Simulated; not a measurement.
## Nudged elastic band of Si$_{2}$NH$_{9}$

The run: nudged elastic band of Si$_{2}$NH$_{9}$. Method and program: RKS PBE0-D4/6-31G*.

One setting was made poor on purpose. It belongs to a series of runs on one base structure; here: band between the two ends. Figures and captions count atoms from 1; the log counts them from 0 in places.

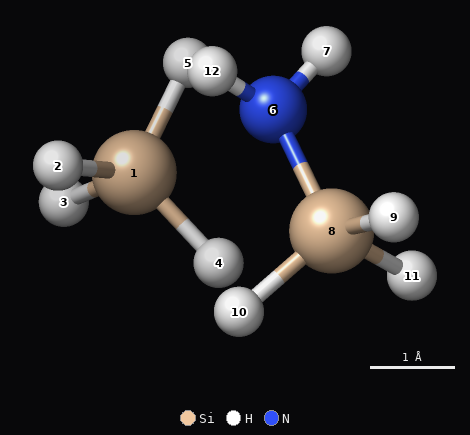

**Figure 1.** The input geometry (ball-and-stick view, seen at a tilt; atoms are numbered from 1 in the order of the input).

The input
```yaml
crystal:
  periodic: [false, false, false]
  atoms:
    - { symbol: Si, position_ang: [0.329018, 0.122901, -0.193852] }
    - { symbol: H, position_ang: [0.716143, -0.423513, 1.134024] }
    - { symbol: H, position_ang: [1.589871, 0.327584, -0.973465] }
    - { symbol: H, position_ang: [-0.335827, 1.445864, -0.069264] }
    - { symbol: H, position_ang: [-0.50899, -0.840771, -0.956132] }
    - { symbol: "N", position_ang: [-2.208314, -0.350325, 1.406169] }
    - { symbol: H, position_ang: [-2.842387, -0.732993, 0.715201] }
    - { symbol: Si, position_ang: [-2.668073, 1.143645, 2.177347] }
    - { symbol: H, position_ang: [-3.824807, 1.065028, 3.126481] }
    - { symbol: H, position_ang: [-1.490506, 1.636178, 2.944658] }
    - { symbol: H, position_ang: [-3.032526, 2.102667, 1.098511] }
    - { symbol: H, position_ang: [-1.863402, -1.096164, 1.997721] }
basis:
  gaussian: { orbitals: "6-31G*" }
hamiltonian:
  xc: pbe0
  dispersion: d4
neb:
  order_check: false
  images: 5
  f_tol: 0.05
  max_iterations: 60
  initial_path: linear
  final_atoms:
    - { symbol: Si, position_ang: [-0.45204738, 0.49649204, -0.39490206] }
    - { symbol: H, position_ang: [-0.67241323, -2.30979184, 2.66325357] }
    - { symbol: H, position_ang: [0.57895232, 1.26380635, 0.35286158] }
    - { symbol: H, position_ang: [-0.74562839, 1.22684039, -1.66482034] }
    - { symbol: H, position_ang: [0.07352503, -0.84660535, -0.7705392] }
    - { symbol: "N", position_ang: [-1.82766971, 0.31261429, 0.65222439] }
    - { symbol: H, position_ang: [-2.50730703, -0.38444002, 0.36720737] }
    - { symbol: Si, position_ang: [-2.32551156, 1.36255034, 1.94620289] }
    - { symbol: H, position_ang: [-2.91550071, 0.55697797, 3.05268388] }
    - { symbol: H, position_ang: [-1.11519158, 2.08305931, 2.42257314] }
    - { symbol: H, position_ang: [-3.34662337, 2.37691059, 1.54585867] }
    - { symbol: H, position_ang: [-0.88438439, -1.73831308, 2.23479509] }
```

Run on 1 thread of Arm Neoverse V2, 24 GiB of memory available, shared host.

Launched with:
```bash
dft run input.yaml --threads 1 --pin off --max-ram 2048MiB --backend cpu --events-out ev --progress --plain --runs-dir out
```

Log
```
Engine: dft, aarch64-unknown-linux-gnu
Functional definition: PBE0
  parameter a = 0.25
  parameter kappa = 0.804
  parameter beta = 0.06672455060314922
  exchange = (1 - a)*pbe_x(kappa = kappa, mu = beta*pi^2/3) + a*exact_x
  correlation = pbe_c(beta = beta)
815 factors; integrals over basis functions are off by at most 7.0e-4 eV
mean field evaluation 1: about -17377.6079 eV, gradient 4.7e1 eV
mean field evaluation 2: about -17372.4964 eV, gradient 6.5e1 eV
mean field evaluation 4: about -17381.8947 eV, gradient 7.7e-1 eV
mean field evaluation 8: about -17381.9171 eV, gradient 6.1e-3 eV
mean field -17381.91706636 eV, -638.7736703022 hartree, gradient 4.1e-5 eV, S^2 0.000000; 0 other end points of the search recorded, 0 dependent functions left out
the calculation of the forces begins
reference -17381.91709727 eV, -638.7736714380 hartree; 22, 22 occupied and 49, 49 virtual orbitals, 815 factors
816 factors; integrals over basis functions are off by at most 8.8e-4 eV
mean field evaluation 16: about -17381.9682 eV, gradient 5.3e0 eV
mean field -17382.06014580 eV, -638.7789283745 hartree, gradient 2.3e-5 eV, S^2 0.000000; 0 other end points of the search recorded, 0 dependent functions left out
[... from here on the field's lines of each further geometry are left out, up to the last ...]
NEB iter   1: max|band force component| = 8.552e0 eV/Å  barrier→ = 7.5054 eV  barrier← = 7.6598 eV  Δτ_max = 0.2000 Å  (163 SCF iters)
NEB iter   2: max|band force component| = 3.861e0 eV/Å  barrier→ = 4.3268 eV  barrier← = 4.4812 eV  Δτ_max = 0.2000 Å  (134 SCF iters)
NEB iter   3: max|band force component| = 6.088e0 eV/Å  barrier→ = 2.6566 eV  barrier← = 2.8110 eV  Δτ_max = 0.0992 Å  (133 SCF iters)
NEB iter   4: max|band force component| = 2.036e0 eV/Å  barrier→ = 2.2887 eV  barrier← = 2.4431 eV  Δτ_max = 0.2000 Å  (127 SCF iters)
NEB iter   5: max|band force component| = 1.007e0 eV/Å  barrier→ = 1.6677 eV  barrier← = 1.8221 eV  Δτ_max = 0.2000 Å  (122 SCF iters)
NEB iter   6: max|band force component| = 1.297e0 eV/Å  barrier→ = 1.3771 eV  barrier← = 1.5315 eV  Δτ_max = 0.1002 Å  (124 SCF iters)
NEB iter   7: max|band force component| = 1.045e0 eV/Å  barrier→ = 1.2618 eV  barrier← = 1.4162 eV  CI = image 2  Δτ_max = 0.2000 Å  (112 SCF iters)
NEB iter   8: max|band force component| = 1.298e0 eV/Å  barrier→ = 1.8346 eV  barrier← = 1.9890 eV  CI = image 2  Δτ_max = 0.1014 Å  (121 SCF iters)
NEB iter   9: max|band force component| = 1.014e0 eV/Å  barrier→ = 1.8224 eV  barrier← = 1.9768 eV  CI = image 2  Δτ_max = 0.2000 Å  (115 SCF iters)
NEB iter  10: max|band force component| = 8.465e-1 eV/Å  barrier→ = 1.9688 eV  barrier← = 2.1232 eV  CI = image 2  Δτ_max = 0.1854 Å  (119 SCF iters)
NEB iter  11: max|band force component| = 5.513e-1 eV/Å  barrier→ = 1.9947 eV  barrier← = 2.1491 eV  CI = image 2  Δτ_max = 0.1990 Å  (115 SCF iters)
NEB iter  12: max|band force component| = 1.131e0 eV/Å  barrier→ = 1.9750 eV  barrier← = 2.1293 eV  CI = image 2  Δτ_max = 0.1007 Å  (115 SCF iters)
NEB iter  13: max|band force component| = 8.043e-1 eV/Å  barrier→ = 1.9763 eV  barrier← = 2.1307 eV  CI = image 2  Δτ_max = 0.0840 Å  (116 SCF iters)
NEB iter  14: max|band force component| = 5.908e-1 eV/Å  barrier→ = 1.9533 eV  barrier← = 2.1077 eV  CI = image 2  Δτ_max = 0.0992 Å  (115 SCF iters)
NEB iter  15: max|band force component| = 2.994e-1 eV/Å  barrier→ = 1.9532 eV  barrier← = 2.1076 eV  CI = image 2  Δτ_max = 0.0595 Å  (110 SCF iters)
NEB iter  16: max|band force component| = 1.910e-1 eV/Å  barrier→ = 1.9490 eV  barrier← = 2.1034 eV  CI = image 2  Δτ_max = 0.0179 Å  (113 SCF iters)
NEB iter  17: max|band force component| = 6.191e-2 eV/Å  barrier→ = 1.9473 eV  barrier← = 2.1017 eV  CI = image 2  Δτ_max = 0.0238 Å  (101 SCF iters)
NEB iter  18: max|band force component| = 7.526e-2 eV/Å  barrier→ = 1.9487 eV  barrier← = 2.1031 eV  CI = image 2  Δτ_max = 0.0119 Å  (106 SCF iters)
NEB iter  19: max|band force component| = 4.997e-2 eV/Å  barrier→ = 1.9474 eV  barrier← = 2.1018 eV  CI = image 2  Δτ_max = 0.0118 Å  (96 SCF iters)
the calculation of the forces begins
reference -17382.05495331 eV, -638.7787375540 hartree; 22, 22 occupied and 49, 49 virtual orbitals, 816 factors
815 factors; integrals over basis functions are off by at most 5.5e-4 eV
mean field evaluation 704: about -17379.9352 eV, gradient 3.1e-2 eV
mean field -17379.93523215 eV, -638.7008392382 hartree, gradient 7.3e-6 eV, S^2 0.000000; 1 other end points of the search recorded, 0 dependent functions left out
the calculation of the forces begins
reference -17379.93526108 eV, -638.7008403013 hartree; 22, 22 occupied and 49, 49 virtual orbitals, 815 factors
NEB iter  20: max|band force component| = 3.208e-2 eV/Å  barrier→ = 1.9464 eV  barrier← = 2.1008 eV  CI = image 2  Δτ_max = 0.0000 Å  (140 SCF iters)
```

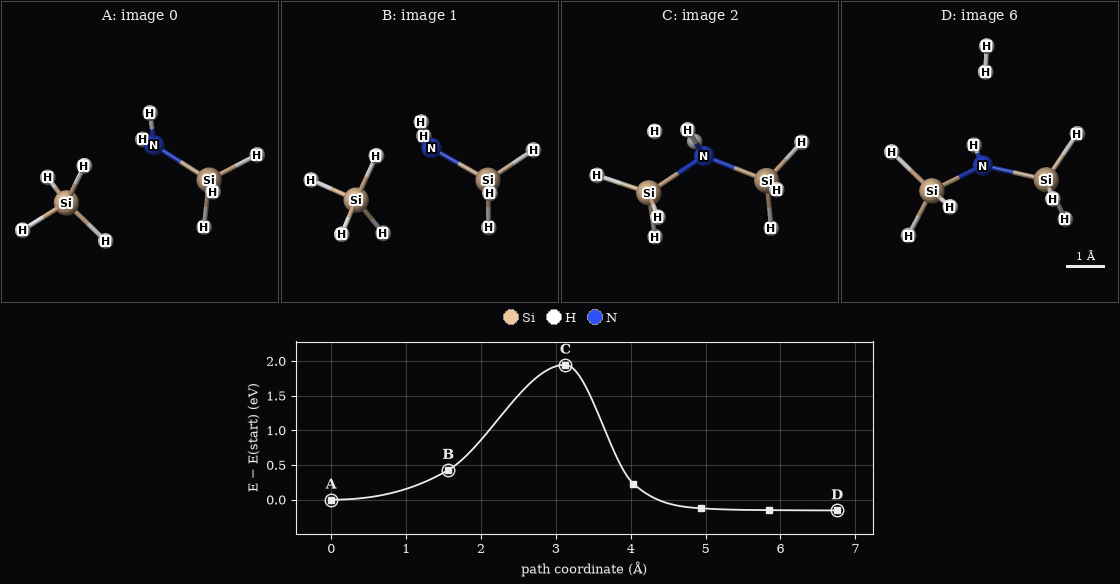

**Figure 2.** Images of the last band (counted from 0; ball-and-stick, seen at a tilt) above the energy along the path; the line is a cubic interpolation that uses the forces. The highest image is number 2, 1.946 eV above the start and 2.101 eV above the end (the climbing image); the end lies 0.154 eV below the start. The path is 6.76 Å long. The band converged in 20 iterations.

```
Total energy: -17380.14962765 eV, -638.7087181276 hartree
Atom 0 at    -0.424368    -0.003894    -0.083906 Å, force    -0.036777    -0.014854    -0.022285 eV/Å
Atom 1 at    -0.055106    -1.306103     1.211738 Å, force     0.017904     0.016072     0.023329 eV/Å
Atom 2 at     0.809466     0.673480     0.388740 Å, force     0.001347     0.001097     0.019522 eV/Å
Atom 3 at    -1.071016     1.075766    -0.932841 Å, force    -0.003708     0.004733    -0.000674 eV/Å
Atom 4 at    -0.300290    -1.118959    -1.058028 Å, force     0.003499    -0.000631    -0.017705 eV/Å
Atom 5 at    -1.877990    -0.064461     1.156721 Å, force     0.025376    -0.009993    -0.025922 eV/Å
Atom 6 at    -2.688033    -0.526968     0.739469 Å, force    -0.002188     0.006509    -0.007562 eV/Å
Atom 7 at    -2.289873     1.361267     2.150704 Å, force     0.004870     0.007732     0.012987 eV/Å
Atom 8 at    -3.378367     0.985281     3.089089 Å, force    -0.000507    -0.000584     0.001285 eV/Å
Atom 9 at    -1.051674     1.707621     2.888774 Å, force     0.002252    -0.001244     0.000672 eV/Å
Atom 10 at    -2.726929     2.500485     1.304943 Å, force     0.001894     0.000942    -0.001541 eV/Å
Atom 11 at    -1.085619    -0.883413     1.551996 Å, force    -0.013961    -0.009779     0.017894 eV/Å
Dipole moment:    -0.577452     0.162018     0.194189 e Å
this run last wrote the band of iteration 20 to [file]; this run last wrote the band within `neb.f_tol` of iteration 19 to [file]
```

The last band as extended XYZ (Å, eV, eV/Å)
```
12
Properties=species:S:1:pos:R:3:forces:R:3 image=0 energy=-17382.09600
Si    0.3290    0.1229   -0.1939    0.0014   0.0033  -0.0004
H     0.7161   -0.4235    1.1340   -0.0008   0.0006  -0.0042
H     1.5899    0.3276   -0.9735   -0.0037  -0.0020   0.0020
H    -0.3358    1.4459   -0.0693    0.0043   0.0006  -0.0025
H    -0.5090   -0.8408   -0.9561    0.0016  -0.0008   0.0022
N    -2.2083   -0.3503    1.4062   -0.0118   0.0297   0.0027
H    -2.8424   -0.7330    0.7152    0.0014   0.0020   0.0062
Si   -2.6681    1.1436    2.1773    0.0054   0.0042  -0.0027
H    -3.8248    1.0650    3.1265    0.0183   0.0005  -0.0164
H    -1.4905    1.6362    2.9447   -0.0259  -0.0095  -0.0143
H    -3.0325    2.1027    1.0985    0.0061  -0.0151   0.0210
H    -1.8634   -1.0962    1.9977    0.0036  -0.0136   0.0063
12
Properties=species:S:1:pos:R:3:forces:R:3 image=1 energy=-17381.66682
Si    0.0663    0.0087   -0.1523    0.2289   0.0133  -0.0723
H     0.1906   -0.7224    1.1463    0.0914   0.2702  -0.0213
H     1.4032    0.6498   -0.2537    0.3027  -0.0504  -0.3294
H    -0.8823    1.1007   -0.5038    0.1052   0.0143   0.2158
H    -0.1163   -1.0633   -1.1724    0.0584   0.0157  -0.0710
N    -2.1970   -0.2455    1.3012   -0.1953  -0.0759   0.0821
H    -2.9755   -0.6609    0.8082   -0.1514  -0.0559   0.0279
Si   -2.4574    1.2398    2.1805   -0.0477  -0.0550   0.0212
H    -3.4995    1.1237    3.2387   -0.0387   0.0973   0.0872
H    -1.1642    1.6132    2.8198   -0.0219  -0.0650  -0.0311
H    -2.8641    2.3141    1.2334   -0.0260  -0.0658  -0.0170
H    -1.6436   -0.9579    1.7616   -0.3056  -0.0427   0.1079
12
Properties=species:S:1:pos:R:3:forces:R:3 image=2 energy=-17380.14960
Si   -0.4244   -0.0039   -0.0839   -0.0368  -0.0149  -0.0223
H    -0.0551   -1.3061    1.2117    0.0179   0.0161   0.0233
H     0.8095    0.6735    0.3887    0.0013   0.0011   0.0195
H    -1.0710    1.0758   -0.9328   -0.0037   0.0047  -0.0007
H    -0.3003   -1.1190   -1.0580    0.0035  -0.0006  -0.0177
N    -1.8780   -0.0645    1.1567    0.0254  -0.0100  -0.0259
H    -2.6880   -0.5270    0.7395   -0.0022   0.0065  -0.0076
Si   -2.2899    1.3613    2.1507    0.0049   0.0077   0.0130
H    -3.3784    0.9853    3.0891   -0.0005  -0.0006   0.0013
H    -1.0517    1.7076    2.8888    0.0023  -0.0012   0.0007
H    -2.7269    2.5005    1.3049    0.0019   0.0009  -0.0015
H    -1.0856   -0.8834    1.5520   -0.0140  -0.0098   0.0179
12
Properties=species:S:1:pos:R:3:forces:R:3 image=3 energy=-17381.86369
Si   -0.6323    0.1880   -0.1991   -0.2238   0.2523  -0.1312
H    -0.0873   -1.6518    1.4661    0.0671  -0.3309   0.3406
H     0.6674    0.5499    0.4400   -0.1888  -0.0415   0.0638
H    -0.9651    1.2514   -1.1707    0.0883   0.1820  -0.2907
H    -0.4758   -1.0891   -0.9551   -0.1208   0.0494   0.1470
N    -1.9340    0.1263    0.9835   -0.0585   0.2091  -0.1828
H    -2.7298   -0.4476    0.7273    0.0015   0.0097  -0.0173
Si   -2.2513    1.4093    2.1155   -0.0026   0.0219  -0.0670
H    -3.3369    1.0066    3.0539    0.0108  -0.0418  -0.0592
H    -1.0038    1.6814    2.8833   -0.0133   0.0147  -0.0287
H    -2.6610    2.6644    1.4239   -0.0299   0.1282   0.0972
H    -0.7300   -1.2886    1.6387    0.4700  -0.4531   0.1283
12
Properties=species:S:1:pos:R:3:forces:R:3 image=4 energy=-17382.22026
Si   -0.6990    0.2823   -0.3300   -0.0041   0.0136  -0.0114
H    -0.0883   -2.1297    1.8717    0.0100  -0.0400   0.0393
H     0.5797    0.5735    0.3735   -0.0091   0.0120  -0.0061
H    -0.8579    1.2899   -1.4204    0.0064   0.0043  -0.0225
H    -0.6504   -1.0666   -0.9581   -0.0075   0.0061   0.0009
N    -1.9844    0.3146    0.8436   -0.0102   0.0171  -0.0108
H    -2.8024   -0.2393    0.6172   -0.0009   0.0107  -0.0146
Si   -2.2041    1.4941    2.1033    0.0021   0.0044  -0.0030
H    -3.2430    0.9925    3.0451    0.0044  -0.0105  -0.0019
H    -0.9095    1.6821    2.8133    0.0018   0.0014  -0.0062
H    -2.6433    2.8333    1.6080   -0.0088   0.0098   0.0167
H    -0.6372   -1.6265    1.8404    0.0160  -0.0290   0.0197
12
Properties=species:S:1:pos:R:3:forces:R:3 image=5 energy=-17382.24652
Si   -0.6869    0.3434   -0.4308    0.0012   0.0015  -0.0009
H    -0.4918   -2.3847    2.2518   -0.0027  -0.0018   0.0036
H     0.5853    0.6581    0.2724   -0.0002   0.0031  -0.0012
H    -0.8279    1.2946   -1.5744   -0.0009  -0.0001  -0.0023
H    -0.6410   -1.0325   -1.0005    0.0021   0.0004   0.0003
N    -1.9728    0.4349    0.7365   -0.0040  -0.0003   0.0022
H    -2.8320   -0.0384    0.4791    0.0013   0.0005  -0.0040
Si   -2.0842    1.4996    2.1068    0.0026   0.0006  -0.0002
H    -2.8891    0.8461    3.1771    0.0023  -0.0021   0.0006
H    -0.7006    1.7622    2.5851    0.0010   0.0003  -0.0016
H    -2.7267    2.8155    1.8099   -0.0014  -0.0004   0.0018
H    -0.8723   -1.7986    1.9942   -0.0014  -0.0018   0.0018
12
Properties=species:S:1:pos:R:3:forces:R:3 image=6 energy=-17382.25040
Si   -0.6404    0.4126   -0.5014   -0.0008  -0.0034  -0.0058
H    -1.0959   -2.5152    2.4135   -0.0021   0.0023  -0.0038
H     0.6274    0.8715    0.1255    0.0009   0.0014  -0.0010
H    -0.9223    1.2901   -1.6773    0.0006  -0.0003  -0.0003
H    -0.4898   -0.9782   -1.0156    0.0010  -0.0003   0.0001
N    -1.8728    0.4511    0.7243   -0.0039   0.0084   0.0175
H    -2.7252   -0.0542    0.5070    0.0036  -0.0020  -0.0050
Si   -1.9439    1.4763    2.1273    0.0002  -0.0052  -0.0049
H    -2.5529    0.7330    3.2666   -0.0010   0.0000   0.0006
H    -0.5493    1.8723    2.4577   -0.0001   0.0014  -0.0005
H    -2.7491    2.7192    1.9305    0.0004   0.0007   0.0001
H    -1.2256   -1.8783    2.0493    0.0011  -0.0031   0.0030
```

Results in brief

```csv
quantity,value
outcome,converged
"highest image above the start",1.946 eV
"highest image above the end",2.101 eV
wall time,4.8 min
peak memory,0.14 GiB
```

A deliberately poor setting: straight start. Whether the highest image is a saddle point, and of what order, was not checked.
